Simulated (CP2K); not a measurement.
**PBE/DZVP-MOLOPT-SR-GTH (core potential) run of PbS (SMILES [S][Pb])**

What is the energy change on altering one bond length of PbS at PBE/DZVP-MOLOPT-SR-GTH (core potential)? 

Program for the calculation: CP2K 2026.2.

4 further runs of the same task are left out: 3 that didn't finish, 1 set aside as unsound or not needed.

### 1 The structure to begin with

PbS has 2 atoms, charge 0, and is taken as a singlet. SMILES: `[S][Pb]`. Geometry: the measured bond length.

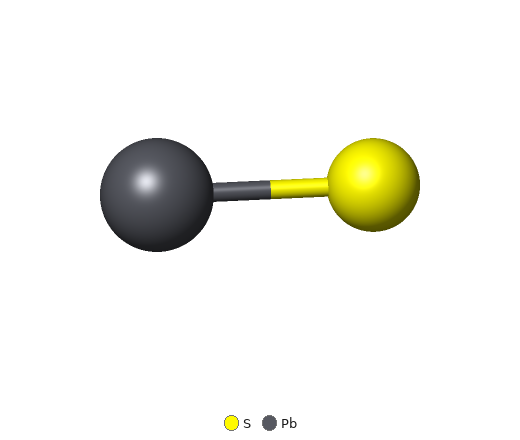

Viewed from a chosen angle; sulfur yellow, lead dark grey.

### 2 A single-point energy at PBE/DZVP-MOLOPT-SR-GTH (core potential)

molecule.inp

```
&GLOBAL
    PROJECT molecule
    RUN_TYPE ENERGY
    PRINT_LEVEL MEDIUM
&END

&FORCE_EVAL
    METHOD Quickstep
    &DFT
        BASIS_SET_FILE_NAME BASIS_MOLOPT
        POTENTIAL_FILE_NAME GTH_POTENTIALS
        &QS
            METHOD GPW
            EPS_DEFAULT 1.0E-10
        &END
        &MGRID
            CUTOFF 400
            REL_CUTOFF 50
            NGRIDS 4
        &END
        &POISSON
            PERIODIC NONE
            POISSON_SOLVER MULTIPOLE
        &END
        &SCF
            SCF_GUESS ATOMIC
            EPS_SCF 1.0E-06
            MAX_SCF 40
            &OT
                MINIMIZER CG
                PRECONDITIONER FULL_SINGLE_INVERSE
            &END
            &OUTER_SCF
                EPS_SCF 1.0E-06
                MAX_SCF 10
            &END
        &END
        &XC
            &XC_FUNCTIONAL PBE
            &END
        &END
        &PRINT
            &MOMENTS
                PERIODIC F
                REFERENCE COM
                MAX_MOMENT 1
            &END
            &MO_CUBES
                NLUMO 3
                NHOMO -1
                WRITE_CUBE F
            &END
            &HIRSHFELD OFF
            &END
        &END
    &END
    &SUBSYS
        &CELL
            ABC 7 7 9.3
            PERIODIC NONE
        &END
        &COORD
            S      0.000000     0.000000     0.000000
            Pb     0.000000     0.000000     2.286863
        &END
        &TOPOLOGY
            &CENTER_COORDINATES
            &END
        &END
        &KIND S
            BASIS_SET DZVP-MOLOPT-SR-GTH-q6
            POTENTIAL GTH-PBE-q6
        &END
        &KIND Pb
            BASIS_SET DZVP-MOLOPT-SR-GTH-q4
            POTENTIAL GTH-PBE-q4
        &END
    &END
&END
```

Run with:

```
OMP_NUM_THREADS=1 cp2k.psmp -i molecule.inp -o molecule.out
```

What it wrote (excerpt; [...] marks lines left out):

```text
CP2K| version string:                                       CP2K version 2026.2
[...]
 GLOBAL| Method name                                                        CP2K
[...]
 GLOBAL| Run type                                                         ENERGY
[...]
 DFT| Spin restricted Kohn-Sham (RKS) calculation                            RKS
 DFT| Multiplicity                                                             1
[...]
 DFT| Charge                                                                   0
[...]
 FUNCTIONAL| PBE:
 QS| Method:                                                                 GPW
[...]
 QS| Density cutoff [a.u.]:                                                200.0
[...]
 QS| Relative density cutoff [a.u.]:                                        25.0
[...]
                             - Atoms:                                          2
[...]
                             - Spherical basis functions:                     26
[...]
 Number of electrons:                                                         10
[...]
     1 OT CG       0.80E-01    0.5     0.19730385       -13.2391267959 -1.32E+01
[...]
    24 OT CG       0.14E+00    0.5     0.00000057       -13.7439739117 -1.68E-11
  *** SCF run converged in    24 steps ***
[...]
  Overlap energy of the core charge distribution:               0.00000003984824
  Self energy of the core charge distribution:                -31.48889231484008
  Core Hamiltonian energy:                                      6.80715354236972
  Hartree energy:                                              14.10727414432730
  Exchange-correlation energy:                                 -3.16950932344075
  Total energy:                                               -13.74397391173557
[...]
                     Mulliken Population Analysis
 #  Atom  Element  Kind  Atomic population                           Net charge
       1     S        1          6.248710                             -0.248710
       2     Pb       2          3.751290                              0.248710
 # Total charge                             10.000000                  0.000000
[...]
  Dipole moment [Debye]
    X=  0.1059622E-05 Y= -0.4950913E-05 Z=  0.3508596E+01  Total=      3.5085962
[...]
 HOMO - LUMO gap [eV] :    2.931231
 ENERGY| Total FORCE_EVAL ( QS ) energy [hartree]            -13.743973911735569
[...]
```

It took 21 s on 1 thread of Arm Neoverse V2, shared host; peak memory 0.47 GiB.

### 3 The distorted shape at the same level

molecule.inp

```
&GLOBAL
  PROJECT molecule
  RUN_TYPE ENERGY
  PRINT_LEVEL MEDIUM
&END

&FORCE_EVAL
  METHOD Quickstep
  &DFT
    BASIS_SET_FILE_NAME BASIS_MOLOPT
    POTENTIAL_FILE_NAME GTH_POTENTIALS
    &QS
      METHOD GPW
      EPS_DEFAULT 1.0E-10
    &END
    ! real-space grids
    &MGRID
      CUTOFF 400
      REL_CUTOFF 50
      NGRIDS 4
    &END
    ! isolated system
    &POISSON
      PERIODIC NONE
      POISSON_SOLVER MULTIPOLE
    &END
    &SCF
      SCF_GUESS ATOMIC
      EPS_SCF 1.0E-06
      MAX_SCF 150
      ADDED_MOS 10
      &DIAGONALIZATION
        ALGORITHM STANDARD
      &END
      &MIXING
        METHOD PULAY_MIXING
        ALPHA 0.2
        NBUFFER 4
      &END
    &END
    ! functional
    &XC
      &XC_FUNCTIONAL PBE
      &END
    &END
    &PRINT
      &MOMENTS
        PERIODIC F
        REFERENCE COM
        MAX_MOMENT 1
      &END
      &MO ON
        ENERGIES T
        OCCUPATION_NUMBERS T
        NDIGITS 6
        &EACH
          QS_SCF 0
        &END
        ADD_LAST NUMERIC
      &END
      &HIRSHFELD OFF
      &END
    &END
  &END
  &SUBSYS
    &CELL
      ABC 7 7 9.6
      PERIODIC NONE
    &END
    &COORD
      UNIT bohr
      S      0.0000000     0.0000000    -0.6482460
      Pb     0.0000000     0.0000000     4.3215448
    &END
    &TOPOLOGY
      &CENTER_COORDINATES
      &END
    &END
    &KIND S
      BASIS_SET DZVP-MOLOPT-SR-GTH-q6
      POTENTIAL GTH-PBE-q6
    &END
    &KIND Pb
      BASIS_SET DZVP-MOLOPT-SR-GTH-q4
      POTENTIAL GTH-PBE-q4
    &END
  &END
&END
```

Run with:

```
OMP_NUM_THREADS=1 cp2k.psmp -i molecule.inp -o molecule.out
```

What it wrote (excerpt; [...] marks lines left out):

```text
CP2K| version string:                                       CP2K version 2026.2
[...]
 GLOBAL| Method name                                                        CP2K
[...]
 GLOBAL| Run type                                                         ENERGY
[...]
 DFT| Spin restricted Kohn-Sham (RKS) calculation                            RKS
 DFT| Multiplicity                                                             1
[...]
 DFT| Charge                                                                   0
[...]
 FUNCTIONAL| PBE:
 QS| Method:                                                                 GPW
[...]
 QS| Density cutoff [a.u.]:                                                200.0
[...]
 QS| Relative density cutoff [a.u.]:                                        25.0
[...]
                             - Atoms:                                          2
[...]
                             - Spherical basis functions:                     26
[...]
 Number of electrons:                                                         10
[...]
     1 NoMix/Diag. 0.20E+00    0.5     0.54303185       -13.5792993882 -1.36E+01
[...]
    17 Pulay/Diag. 0.20E+00    0.6     0.00000016       -13.7193648193 -3.75E-06
  *** SCF run converged in    17 steps ***
[...]
  Overlap energy of the core charge distribution:               0.00000000013699
  Self energy of the core charge distribution:                -31.48889231484008
  Core Hamiltonian energy:                                      6.64973545458712
  Hartree energy:                                              14.22513640261516
  Exchange-correlation energy:                                 -3.10534436183093
  Total energy:                                               -13.71936481933173
[...]
                     Mulliken Population Analysis
 #  Atom  Element  Kind  Atomic population                           Net charge
       1     S        1          6.283805                             -0.283805
       2     Pb       2          3.716195                              0.283805
 # Total charge                             10.000000                 -0.000000
[...]
  Dipole moment [Debye]
    X=  0.1889540E-11 Y=  0.1892008E-11 Z=  0.4637893E+01  Total=      4.6378929
 ENERGY| Total FORCE_EVAL ( QS ) energy [hartree]            -13.719364819331727
[...]
```

Run time: 9.9 s. Hardware: 1 thread of Arm Neoverse V2, shared host; peak memory 0.62 GiB.

### 4 What came out

Level: PBE/DZVP-MOLOPT-SR-GTH (core potential).

| quantity | value |
| --- | --- |
| first shape: total energy | -13.74397 Eh |
| first shape: dipole moment | 3.51 D |
| first shape: HOMO energy | -5.66 eV |
| first shape: LUMO energy | -2.72 eV |
| first shape: HOMO–LUMO gap | 2.93 eV |
| distorted shape: total energy | -13.71936 Eh |
| distorted shape: dipole moment | 4.64 D |
| distorted shape: HOMO energy | -5.10 eV |
| distorted shape: LUMO energy | -3.25 eV |
| distorted shape: HOMO–LUMO gap | 1.85 eV |
| energy change with the S1–Pb2 bond stretched from 2.287 to 2.630 Å | 0.670 eV |

What this shows: With the S1–Pb2 bond stretched from 2.287 to 2.630 Å the energy rises by 0.67 eV (15.4 kcal/mol). The first shape isn't relaxed at this level, so the change isn't measured from a minimum.
